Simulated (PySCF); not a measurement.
# TlB (triplet) at other levels of theory

What do other methods print for TlB (triplet)?

Computed with PySCF 2.14.0. Level: each script names its method and basis.

1 further run of the same task is left out (it didn't finish).

### Step 1. The starting structure

TlB (triplet): 2 atoms, charge 0, spin multiplicity 3.

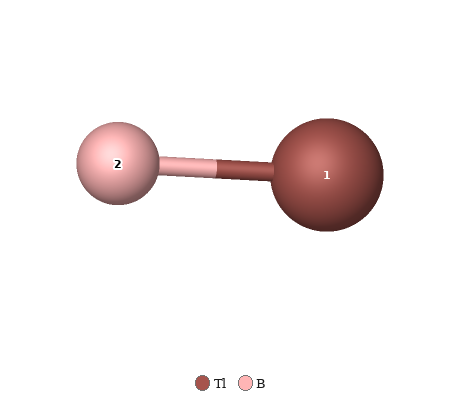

Start geometry, drawn with thallium brown, boron pink; atoms are numbered from 1 in the order of the file.

### Step 2. The run that the others are compared with

Input file input.py:

```python
from pyscf import gto, dft

mol = gto.M(
    atom='Tl 0 0 0; B 0 0 2.245',
    basis='def2-tzvp',
    ecp={'Tl': 'def2-tzvp'},
    charge=0,
    spin=2,
    verbose=3,
)
mf = dft.UKS(mol, xc='hcth407')
mf.kernel()
mf.mulliken_pop()
mf.dip_moment()
print('orbital energies (hartree):', [e[max(0, n-3):n+3].round(4) for e, n in zip(mf.mo_energy, mol.nelec)])
```

Launch:

```bash
OMP_NUM_THREADS=1 python input.py
```

What it wrote:

```text
converged SCF energy = -197.748299538238  <S^2> = 2.0168776  2S+1 = 3.0112307
 ** Mulliken pop       alpha | beta **
pop of  0 Tl 5s        0.03029 | 0.03034
pop of  0 Tl 6s       -0.29475 | -0.29522
pop of  0 Tl 7s        0.93056 | 0.93196
pop of  0 Tl 8s        0.34445 | 0.34710
pop of  0 Tl 9s        0.60694 | 0.60492
pop of  0 Tl 10s        0.29916 | 0.26583
pop of  0 Tl 5px      -0.09473 | -0.09267
pop of  0 Tl 5py      -0.09473 | -0.09267
pop of  0 Tl 5pz      -0.09377 | -0.09426
pop of  0 Tl 6px       1.09453 | 1.09184
pop of  0 Tl 6py       1.09453 | 1.09184
pop of  0 Tl 6pz       1.09425 | 1.09496
pop of  0 Tl 7px       0.08506 | -0.00035
pop of  0 Tl 7py       0.08506 | -0.00035
pop of  0 Tl 7pz       0.04099 | 0.06409
pop of  0 Tl 8px       0.16659 | 0.00127
pop of  0 Tl 8py       0.16659 | 0.00127
pop of  0 Tl 8pz       0.05816 | 0.05976
pop of  0 Tl 9px       0.04327 | -0.00015
pop of  0 Tl 9py       0.04327 | -0.00015
pop of  0 Tl 9pz       0.01134 | 0.02264
pop of  0 Tl 5dxy      0.89501 | 0.90231
pop of  0 Tl 5dyz      0.89559 | 0.89746
pop of  0 Tl 5dz^2     0.88496 | 0.88963
pop of  0 Tl 5dxz      0.89559 | 0.89746
pop of  0 Tl 5dx2-y2    0.89501 | 0.90231
pop of  0 Tl 6dxy      0.09992 | 0.09150
pop of  0 Tl 6dyz      0.10121 | 0.09492
pop of  0 Tl 6dz^2     0.10125 | 0.09839
pop of  0 Tl 6dxz      0.10121 | 0.09492
pop of  0 Tl 6dx2-y2    0.09992 | 0.09150
pop of  0 Tl 7dxy      0.00493 | 0.00614
pop of  0 Tl 7dyz      0.00581 | 0.00505
pop of  0 Tl 7dz^2     0.00273 | 0.00229
pop of  0 Tl 7dxz      0.00581 | 0.00505
pop of  0 Tl 7dx2-y2    0.00493 | 0.00614
pop of  0 Tl 5f-3      0.00000 | -0.00000
pop of  0 Tl 5f-2     -0.00000 | 0.00000
pop of  0 Tl 5f-1      0.00279 | -0.00000
pop of  0 Tl 5f+0      0.00187 | 0.00347
pop of  0 Tl 5f+1      0.00279 | -0.00000
pop of  0 Tl 5f+2     -0.00000 | 0.00000
pop of  0 Tl 5f+3      0.00000 | -0.00000
pop of  0 Tl 6f-3      0.00000 | 0.00000
pop of  0 Tl 6f-2      0.00000 | -0.00000
pop of  0 Tl 6f-1      0.00026 | 0.00000
pop of  0 Tl 6f+0      0.00020 | 0.00021
pop of  0 Tl 6f+1      0.00026 | 0.00000
pop of  0 Tl 6f+2      0.00000 | -0.00000
pop of  0 Tl 6f+3      0.00000 | 0.00000
pop of  1 B 1s        0.46044 | 0.45935
pop of  1 B 2s        0.52433 | 0.52686
pop of  1 B 3s        0.35259 | 0.34539
pop of  1 B 4s        0.48060 | 0.28648
pop of  1 B 5s        0.06427 | 0.28022
pop of  1 B 2px       0.23642 | 0.00061
pop of  1 B 2py       0.23642 | 0.00061
pop of  1 B 2pz       0.03405 | 0.02629
pop of  1 B 3px       0.31507 | 0.00077
pop of  1 B 3py       0.31507 | 0.00077
pop of  1 B 3pz       0.04826 | 0.02057
pop of  1 B 4px       0.14002 | 0.00008
pop of  1 B 4py       0.14002 | 0.00008
pop of  1 B 4pz       0.00994 | 0.02592
pop of  1 B 3dxy      0.00001 | 0.00001
pop of  1 B 3dyz      0.00044 | 0.00022
pop of  1 B 3dz^2     0.00124 | 0.00156
pop of  1 B 3dxz      0.00044 | 0.00022
pop of  1 B 3dx2-y2    0.00001 | 0.00001
pop of  1 B 4dxy      0.00010 | 0.00002
pop of  1 B 4dyz      0.00713 | 0.00056
pop of  1 B 4dz^2     0.00498 | 0.00038
pop of  1 B 4dxz      0.00713 | 0.00056
pop of  1 B 4dx2-y2    0.00010 | 0.00002
pop of  1 B 4f-3      0.00000 | 0.00000
pop of  1 B 4f-2      0.00004 | 0.00002
pop of  1 B 4f-1      0.00052 | 0.00037
pop of  1 B 4f+0      0.00066 | 0.00086
pop of  1 B 4f+1      0.00052 | 0.00037
pop of  1 B 4f+2      0.00004 | 0.00002
pop of  1 B 4f+3      0.00000 | 0.00000
In total            14.00000 | 12.00000
 ** Mulliken atomic charges   ( Nelec_alpha | Nelec_beta ) **
charge of  0Tl =      0.36005  (    10.61916     10.02079 )
charge of  1B =     -0.36005  (     3.38084      1.97921 )
Dipole moment(X, Y, Z, Debye): -0.00000, -0.00000, -2.64589
orbital energies (hartree): [array([-0.2982, -0.1596, -0.1596, -0.1486, -0.0625, -0.0625]), array([-0.6024, -0.3942, -0.253 , -0.1308, -0.1308, -0.1245])]
```

Wall time 5.3 s (1 thread of Arm Neoverse V2, shared host); peak memory 0.27 GiB.

In short: E(SCF) = -197.748300 Eh, ⟨S²⟩ = 2.017, μ = 2.65 D.

The bond length is a typed value, not an optimised one. The triplet is typed in the script; nothing here shows that it is the ground state.

### Step 3. Lc_wpbe

Edit 1 changes functional: hcth407 → lc_wpbe.

Edit input.py of step 2 so:

```diff
@@ -10,3 +10,3 @@
 )
-mf = dft.UKS(mol, xc='hcth407')
+mf = dft.UKS(mol, xc='lc_wpbe')
 mf.kernel()
```

Launch:

```bash
OMP_NUM_THREADS=1 python input.py
```

What it wrote:

```text
converged SCF energy = -197.192346638825  <S^2> = 2.0562757  2S+1 = 3.0372854
 ** Mulliken pop       alpha | beta **
pop of  0 Tl 5s        0.03020 | 0.03028
pop of  0 Tl 6s       -0.29375 | -0.29455
pop of  0 Tl 7s        0.92723 | 0.92888
pop of  0 Tl 8s        0.34519 | 0.34502
pop of  0 Tl 9s        0.58571 | 0.61356
pop of  0 Tl 10s        0.35386 | 0.32159
pop of  0 Tl 5px      -0.09371 | -0.09201
pop of  0 Tl 5py      -0.09371 | -0.09201
pop of  0 Tl 5pz      -0.09291 | -0.09414
pop of  0 Tl 6px       1.08943 | 1.08636
pop of  0 Tl 6py       1.08943 | 1.08636
pop of  0 Tl 6pz       1.08899 | 1.09135
pop of  0 Tl 7px       0.06792 | 0.00435
pop of  0 Tl 7py       0.06792 | 0.00435
pop of  0 Tl 7pz       0.03251 | 0.07881
pop of  0 Tl 8px       0.13932 | 0.00138
pop of  0 Tl 8py       0.13932 | 0.00138
pop of  0 Tl 8pz       0.04342 | 0.11351
pop of  0 Tl 9px       0.02929 | -0.00015
pop of  0 Tl 9py       0.02929 | -0.00015
pop of  0 Tl 9pz       0.00515 | 0.01531
pop of  0 Tl 5dxy      0.89423 | 0.89946
pop of  0 Tl 5dyz      0.89664 | 0.89399
pop of  0 Tl 5dz^2     0.88652 | 0.88952
pop of  0 Tl 5dxz      0.89664 | 0.89399
pop of  0 Tl 5dx2-y2    0.89423 | 0.89946
pop of  0 Tl 6dxy      0.09966 | 0.09582
pop of  0 Tl 6dyz      0.10114 | 0.09831
pop of  0 Tl 6dz^2     0.10178 | 0.10186
pop of  0 Tl 6dxz      0.10114 | 0.09831
pop of  0 Tl 6dx2-y2    0.09966 | 0.09582
pop of  0 Tl 7dxy      0.00589 | 0.00466
pop of  0 Tl 7dyz      0.01898 | 0.00488
pop of  0 Tl 7dz^2     0.00771 | 0.00520
pop of  0 Tl 7dxz      0.01898 | 0.00488
pop of  0 Tl 7dx2-y2    0.00589 | 0.00466
pop of  0 Tl 5f-3      0.00000 | -0.00000
pop of  0 Tl 5f-2      0.00000 | 0.00000
pop of  0 Tl 5f-1      0.00367 | 0.00000
pop of  0 Tl 5f+0      0.00147 | 0.00307
pop of  0 Tl 5f+1      0.00367 | 0.00000
pop of  0 Tl 5f+2      0.00000 | 0.00000
pop of  0 Tl 5f+3      0.00000 | -0.00000
pop of  0 Tl 6f-3      0.00000 | 0.00000
pop of  0 Tl 6f-2      0.00000 | 0.00000
pop of  0 Tl 6f-1      0.00024 | 0.00000
pop of  0 Tl 6f+0      0.00015 | 0.00027
pop of  0 Tl 6f+1      0.00024 | 0.00000
pop of  0 Tl 6f+2      0.00000 | 0.00000
pop of  0 Tl 6f+3      0.00000 | 0.00000
pop of  1 B 1s        0.46042 | 0.46002
pop of  1 B 2s        0.52424 | 0.52569
pop of  1 B 3s        0.34049 | 0.31042
pop of  1 B 4s        0.45767 | 0.41411
pop of  1 B 5s        0.12415 | 0.09112
pop of  1 B 2px       0.24507 | 0.00051
pop of  1 B 2py       0.24507 | 0.00051
pop of  1 B 2pz       0.02686 | 0.02004
pop of  1 B 3px       0.32405 | 0.00101
pop of  1 B 3py       0.32405 | 0.00101
pop of  1 B 3pz       0.03560 | 0.02158
pop of  1 B 4px       0.17099 | -0.00001
pop of  1 B 4py       0.17099 | -0.00001
pop of  1 B 4pz       0.00241 | 0.00225
pop of  1 B 3dxy      0.00001 | 0.00000
pop of  1 B 3dyz      0.00036 | 0.00020
pop of  1 B 3dz^2     0.00108 | 0.00183
pop of  1 B 3dxz      0.00036 | 0.00020
pop of  1 B 3dx2-y2    0.00001 | 0.00000
pop of  1 B 4dxy      0.00017 | 0.00003
pop of  1 B 4dyz      0.00613 | 0.00080
pop of  1 B 4dz^2     0.00322 | 0.00248
pop of  1 B 4dxz      0.00613 | 0.00080
pop of  1 B 4dx2-y2    0.00017 | 0.00003
pop of  1 B 4f-3      0.00000 | 0.00000
pop of  1 B 4f-2      0.00004 | 0.00002
pop of  1 B 4f-1      0.00049 | 0.00036
pop of  1 B 4f+0      0.00064 | 0.00092
pop of  1 B 4f+1      0.00049 | 0.00036
pop of  1 B 4f+2      0.00004 | 0.00002
pop of  1 B 4f+3      0.00000 | 0.00000
In total            14.00000 | 12.00000
 ** Mulliken atomic charges   ( Nelec_alpha | Nelec_beta ) **
charge of  0Tl =      0.32771  (    10.52861     10.14368 )
charge of  1B =     -0.32771  (     3.47139      1.85632 )
Dipole moment(X, Y, Z, Debye): -0.00000, -0.00000, -2.90175
orbital energies (hartree): [array([-0.4119, -0.2763, -0.2763, -0.0379,  0.0215,  0.0215]), array([-0.7628, -0.5416, -0.3627, -0.0159, -0.0074, -0.0074])]
```

Wall time 13 s (1 thread of Arm Neoverse V2, shared host); peak memory 0.27 GiB.

Outcome: E(SCF) = -197.192347 Eh, ⟨S²⟩ = 2.056, μ = 2.90 D.

### Step 4. SCF alone

Edit 2 changes step after the SCF: analyze → none.

Edit input.py of step 2 so:

```diff
@@ -12,3 +12,2 @@
 mf.kernel()
-mf.mulliken_pop()
 mf.dip_moment()
```

Launch:

```bash
OMP_NUM_THREADS=1 python input.py
```

What it wrote:

```text
converged SCF energy = -197.748299538238  <S^2> = 2.0168776  2S+1 = 3.0112307
Dipole moment(X, Y, Z, Debye): -0.00000, -0.00000, -2.64589
orbital energies (hartree): [array([-0.2982, -0.1596, -0.1596, -0.1486, -0.0625, -0.0625]), array([-0.6024, -0.3942, -0.253 , -0.1308, -0.1308, -0.1245])]
```

Wall time 5.3 s (1 thread of Arm Neoverse V2, shared host).

Result: E(SCF) = -197.748300 Eh (no change), ⟨S²⟩ = 2.017, μ = 2.65 D.

### Step 5. Geometry optimisation

Edit 3 changes step after the SCF: analyze → optimize.

Input file input.py:

```python
from pyscf import gto, dft
from pyscf.geomopt.geometric_solver import optimize

mol = gto.M(
    atom='Tl 0 0 0; B 0 0 2.245',
    basis='def2-tzvp',
    ecp={'Tl': 'def2-tzvp'},
    charge=0,
    spin=2,
    verbose=3,
)
mf = dft.UKS(mol, xc='hcth407')
mf.kernel()
g = mf.nuc_grad_method()
g.grid_response = True
mol_eq = optimize(g.as_scanner(), maxsteps=30)
print('optimised geometry (angstrom)')
print(mol_eq.tostring('raw'))
print('orbital energies (hartree):', [e[max(0, n-3):n+3].round(4) for e, n in zip(mf.mo_energy, mol.nelec)])
```

Launch:

```bash
OMP_NUM_THREADS=1 python input.py
```

What it wrote:

```text
converged SCF energy = -197.748299538238  <S^2> = 2.0168776  2S+1 = 3.0112307
input.py

Current date and time:

#|     Arguments passed to driver run_optimizer():      |#
logIni                    <dir>
maxiter                   30
----------------------------------------------------------
Custom engine selected.
Bonds will be generated from interatomic distances less than 1.20 times sum of covalent radii
6 internal coordinates being used (instead of 6 Cartesians)
Internal coordinate system (atoms numbered from 1):
Distance 1-2
Translation-X 1-2
Translation-Y 1-2
Translation-Z 1-2
Rotation-A 1-2
Rotation-B 1-2
Rotation-C 1-2
> ===== Optimization Info: ====
> Job type: Energy minimization
> Maximum number of optimization cycles: 30
> Initial / maximum trust radius (Angstrom): 0.100 / 0.300
> Convergence Criteria:
> Will converge when all 5 criteria are reached:
>  |Delta-E| < 1.00e-06
>  RMS-Grad  < 3.00e-04
>  Max-Grad  < 4.50e-04
>  RMS-Disp  < 1.20e-03
>  Max-Disp  < 1.80e-03
> === End Optimization Info ===

Geometry optimization cycle 1
Cartesian coordinates (Angstrom)
 Atom        New coordinates             dX        dY        dZ
  Tl   0.000000   0.000000   0.000000    0.000000  0.000000  0.000000
   B   0.000000   0.000000   2.245000    0.000000  0.000000  0.000000

WARN: Mole.unit (angstrom) is changed to Bohr

converged SCF energy = -197.748299538363  <S^2> = 2.0168775  2S+1 = 3.0112307
--------------- UKS_Scanner gradients ---------------
         x                y                z
0 Tl    -0.0000000000    -0.0000000000     0.0004514742
1 B     0.0000000000     0.0000000000    -0.0004514742
----------------------------------------------
cycle 1: E = -197.748299538  dE = -197.748  norm(grad) = 0.000638481
Step    0 : Gradient = 4.515e-04/4.515e-04 (rms/max) Energy = -197.7482995384
Hessian Eigenvalues: 5.00000e-02 5.00000e-02 5.00000e-02 ... 5.00000e-02 5.00000e-02 8.61259e-02

Geometry optimization cycle 2
Cartesian coordinates (Angstrom)
 Atom        New coordinates             dX        dY        dZ
  Tl   0.000000   0.000000  -0.001387    0.000000  0.000000 -0.001387
   B  -0.000000  -0.000000   2.246387   -0.000000 -0.000000  0.001387
converged SCF energy = -197.748301000904  <S^2> = 2.0168479  2S+1 = 3.011211
--------------- UKS_Scanner gradients ---------------
         x                y                z
0 Tl     0.0000000000    -0.0000000000     0.0000996355
1 B    -0.0000000000     0.0000000000    -0.0000996355
----------------------------------------------
cycle 2: E = -197.748301001  dE = -1.46254e-06  norm(grad) = 0.000140906
Step    1 : Displace = 1.387e-03/1.387e-03 (rms/max) Trust = 1.000e-01 (=) Grad = 9.964e-05/9.964e-05 (rms/max) E (change) = -197.7483010009 (-1.463e-06) Quality = 1.236
Hessian Eigenvalues: 5.00000e-02 5.00000e-02 5.00000e-02 ... 5.00000e-02 5.00000e-02 6.71189e-02

Geometry optimization cycle 3
Cartesian coordinates (Angstrom)
 Atom        New coordinates             dX        dY        dZ
  Tl   0.000000   0.000000  -0.001780   -0.000000  0.000000 -0.000393
   B  -0.000000  -0.000000   2.246780    0.000000 -0.000000  0.000393
converged SCF energy = -197.748301080915  <S^2> = 2.0168388  2S+1 = 3.0112049
--------------- UKS_Scanner gradients ---------------
         x                y                z
0 Tl    -0.0000000000     0.0000000000     0.0000003156
1 B     0.0000000000    -0.0000000000    -0.0000003156
----------------------------------------------
cycle 3: E = -197.748301081  dE = -8.00105e-08  norm(grad) = 4.46257e-07
Step    2 : Displace = 3.928e-04/3.928e-04 (rms/max) Trust = 1.414e-01 (+) Grad = 3.156e-07/3.156e-07 (rms/max) E (change) = -197.7483010809 (-8.001e-08) Quality = 1.082
Hessian Eigenvalues: 5.00000e-02 5.00000e-02 5.00000e-02 ... 5.00000e-02 5.00000e-02 6.71189e-02
Converged! =D

    #| If this code has benefited your research, please support us by citing: |#
    #| Wang, L.-P.; Song, C.C. (2016) "Geometry optimization made simple with |#
    #| translation and rotation coordinates", J. Chem, Phys. 144, 214108.     |#
    #|                                     |#
optimised geometry (angstrom)
Tl          0.00000000        0.00000000       -0.00177975
B          -0.00000000       -0.00000000        2.24677975
orbital energies (hartree): [array([-0.2982, -0.1596, -0.1596, -0.1486, -0.0625, -0.0625]), array([-0.6024, -0.3942, -0.253 , -0.1308, -0.1308, -0.1245])]
```

Wall time 25 s (1 thread of Arm Neoverse V2, shared host); peak memory 0.46 GiB.

Outcome: at the starting geometry E(SCF) = -197.748300 Eh (no change), ⟨S²⟩ = 2.017, optimised bond 2.249 Å in 3 steps; the optimisation lowers the energy by 0.000 eV.

The steps of the relaxation:

| step | energy from step 1 (hartree) |
| --- | --- |
| 1 | 0.000000 |
| 2 | -0.000001 |
| 3 | -0.000002 |

The bond:

```csv
bond,before (Å),after (Å),change (Å)
Tl1–B2,2.245,2.249,+0.004
```

### Step 6. M062x

Edit 4 changes functional: hcth407 → m062x.

Edit input.py of step 2 so:

```diff
@@ -10,3 +10,3 @@
 )
-mf = dft.UKS(mol, xc='hcth407')
+mf = dft.UKS(mol, xc='m062x')
 mf.kernel()
```

Launch:

```bash
OMP_NUM_THREADS=1 python input.py
```

What it wrote:

```text
converged SCF energy = -197.081623393083  <S^2> = 2.0159205  2S+1 = 3.010595
 ** Mulliken pop       alpha | beta **
pop of  0 Tl 5s        0.03005 | 0.03009
pop of  0 Tl 6s       -0.29287 | -0.29324
pop of  0 Tl 7s        0.92406 | 0.92515
pop of  0 Tl 8s        0.35086 | 0.35331
pop of  0 Tl 9s        0.56725 | 0.55322
pop of  0 Tl 10s        0.34319 | 0.38698
pop of  0 Tl 5px      -0.09338 | -0.09160
pop of  0 Tl 5py      -0.09338 | -0.09160
pop of  0 Tl 5pz      -0.09239 | -0.09284
pop of  0 Tl 6px       1.08589 | 1.08318
pop of  0 Tl 6py       1.08589 | 1.08318
pop of  0 Tl 6pz       1.08400 | 1.08487
pop of  0 Tl 7px       0.07190 | 0.00860
pop of  0 Tl 7py       0.07190 | 0.00860
pop of  0 Tl 7pz       0.04377 | 0.06102
pop of  0 Tl 8px       0.18726 | -0.00021
pop of  0 Tl 8py       0.18726 | -0.00021
pop of  0 Tl 8pz       0.06480 | 0.07787
pop of  0 Tl 9px       0.03846 | 0.00004
pop of  0 Tl 9py       0.03846 | 0.00004
pop of  0 Tl 9pz       0.00300 | 0.01289
pop of  0 Tl 5dxy      0.89752 | 0.90404
pop of  0 Tl 5dyz      0.89766 | 0.90035
pop of  0 Tl 5dz^2     0.88716 | 0.89155
pop of  0 Tl 5dxz      0.89766 | 0.90035
pop of  0 Tl 5dx2-y2    0.89752 | 0.90404
pop of  0 Tl 6dxy      0.09913 | 0.09207
pop of  0 Tl 6dyz      0.10144 | 0.09458
pop of  0 Tl 6dz^2     0.10473 | 0.10268
pop of  0 Tl 6dxz      0.10144 | 0.09458
pop of  0 Tl 6dx2-y2    0.09914 | 0.09207
pop of  0 Tl 7dxy      0.00317 | 0.00387
pop of  0 Tl 7dyz      0.01758 | 0.00312
pop of  0 Tl 7dz^2     0.00827 | 0.00614
pop of  0 Tl 7dxz      0.01758 | 0.00312
pop of  0 Tl 7dx2-y2    0.00317 | 0.00387
pop of  0 Tl 5f-3      0.00000 | 0.00000
pop of  0 Tl 5f-2     -0.00000 | 0.00000
pop of  0 Tl 5f-1      0.00391 | -0.00000
pop of  0 Tl 5f+0      0.00237 | 0.00340
pop of  0 Tl 5f+1      0.00391 | -0.00000
pop of  0 Tl 5f+2     -0.00000 | 0.00000
pop of  0 Tl 5f+3      0.00000 | 0.00000
pop of  0 Tl 6f-3      0.00000 | 0.00000
pop of  0 Tl 6f-2      0.00000 | -0.00000
pop of  0 Tl 6f-1      0.00022 | 0.00000
pop of  0 Tl 6f+0      0.00022 | 0.00025
pop of  0 Tl 6f+1      0.00022 | 0.00000
pop of  0 Tl 6f+2      0.00000 | -0.00000
pop of  0 Tl 6f+3      0.00000 | 0.00000
pop of  1 B 1s        0.46139 | 0.45996
pop of  1 B 2s        0.52397 | 0.52655
pop of  1 B 3s        0.38269 | 0.33614
pop of  1 B 4s        0.39474 | 0.36434
pop of  1 B 5s        0.12213 | 0.17127
pop of  1 B 2px       0.23126 | 0.00044
pop of  1 B 2py       0.23126 | 0.00044
pop of  1 B 2pz       0.03082 | 0.01994
pop of  1 B 3px       0.28760 | 0.00061
pop of  1 B 3py       0.28760 | 0.00061
pop of  1 B 3pz       0.04351 | 0.01288
pop of  1 B 4px       0.16353 | 0.00008
pop of  1 B 4py       0.16353 | 0.00008
pop of  1 B 4pz       0.00619 | 0.00397
pop of  1 B 3dxy      0.00001 | 0.00000
pop of  1 B 3dyz      0.00061 | 0.00020
pop of  1 B 3dz^2     0.00146 | 0.00115
pop of  1 B 3dxz      0.00061 | 0.00020
pop of  1 B 3dx2-y2    0.00001 | 0.00000
pop of  1 B 4dxy      0.00014 | -0.00000
pop of  1 B 4dyz      0.00549 | 0.00034
pop of  1 B 4dz^2     0.00353 | -0.00017
pop of  1 B 4dxz      0.00549 | 0.00034
pop of  1 B 4dx2-y2    0.00014 | -0.00000
pop of  1 B 4f-3      0.00000 | 0.00000
pop of  1 B 4f-2      0.00003 | 0.00001
pop of  1 B 4f-1      0.00056 | 0.00028
pop of  1 B 4f+0      0.00110 | 0.00062
pop of  1 B 4f+1      0.00056 | 0.00028
pop of  1 B 4f+2      0.00003 | 0.00001
pop of  1 B 4f+3      0.00000 | 0.00000
In total            14.00000 | 12.00000
 ** Mulliken atomic charges   ( Nelec_alpha | Nelec_beta ) **
charge of  0Tl =      0.25056  (    10.65001     10.09943 )
charge of  1B =     -0.25056  (     3.34999      1.90057 )
Dipole moment(X, Y, Z, Debye): -0.00000,  0.00000, -2.91451
orbital energies (hartree): [array([-0.3554, -0.2128, -0.2128, -0.085 , -0.0084, -0.0084]), array([-0.7386, -0.47  , -0.3176, -0.0757, -0.0757, -0.0618])]
```

It took 13 s on 1 thread of Arm Neoverse V2, shared host.

This run: E(SCF) = -197.081623 Eh, ⟨S²⟩ = 2.016, μ = 2.91 D.

(Continued in part 2 of 2.)
